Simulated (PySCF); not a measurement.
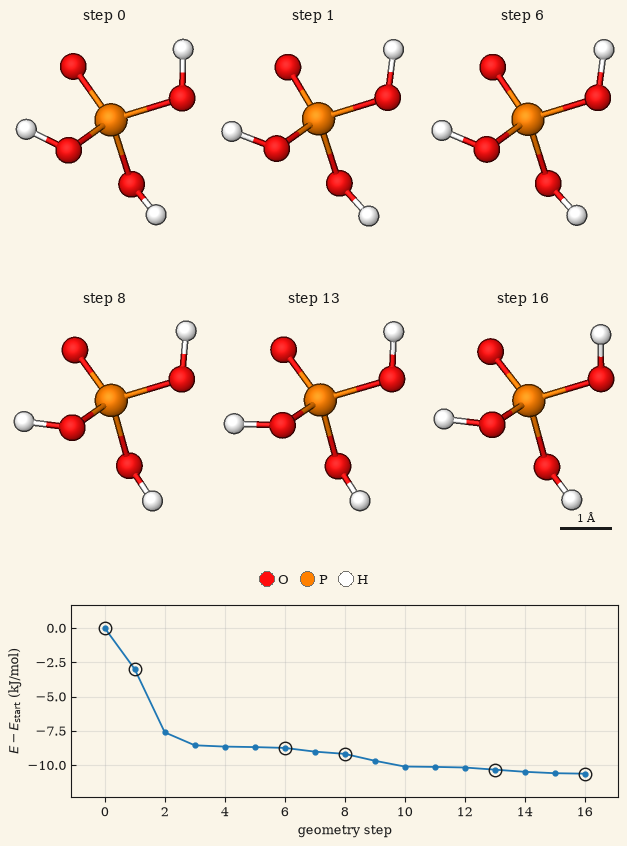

Frames of a relaxation of PH$_{3}$O$_{4}$, marked on the history of the run. The picture is a ball-and-stick view, seen at a tilt.

The start comes from GFN2-xTB. Its atoms were then displaced at random by about 0.01 Å.

Theory: PBE0-D3(BJ)/def2-TZVP geometry optimisation, gas phase (PySCF). 

**Describe the path.**

After 16 geometry steps the energy has fallen by 10.6 kJ/mol. The largest move after the best rigid fit is that of an O atom, 0.21 Å. Largest moves by element: O 0.21 Å, H 0.20 Å, P 0.05 Å. Near-neighbour distances that change, for instance: O–P 1.632 → 1.597 Å, H–O 0.937 → 0.963 Å, O–P 1.610 → 1.587 Å, O–P 1.475 → 1.454 Å. Bond angles that change, for instance: P–O–H 109.7° → 114.1°, P–O–H 108.5° → 112.6°, O–P–O 116.9° → 113.7°. Among other motions, groups turn about O–P by about 25°, O–P by about 25°. Cost: 4.8 min on 1 thread of Arm Neoverse N1, with other jobs on the host. From step 0 to 1: an H atom moves most (0.15 Å), energy −3.00 kJ/mol. From step 1 to 6: an H atom moves most (0.13 Å), energy −5.74 kJ/mol. From step 6 to 8: an H atom moves most (0.19 Å), energy −0.43 kJ/mol. From step 8 to 13: an H atom moves most (0.09 Å), energy −1.15 kJ/mol. From step 13 to 16: an H atom moves most (0.13 Å), energy −0.29 kJ/mol.

```csv
step,"E − E(0), kJ/mol"
0,0.00
1,-3.00
2,-7.61
3,-8.55
4,-8.65
5,-8.68
6,-8.74
7,-9.01
8,-9.18
9,-9.68
10,-10.10
11,-10.13
12,-10.17
13,-10.33
14,-10.48
15,-10.59
16,-10.62
```
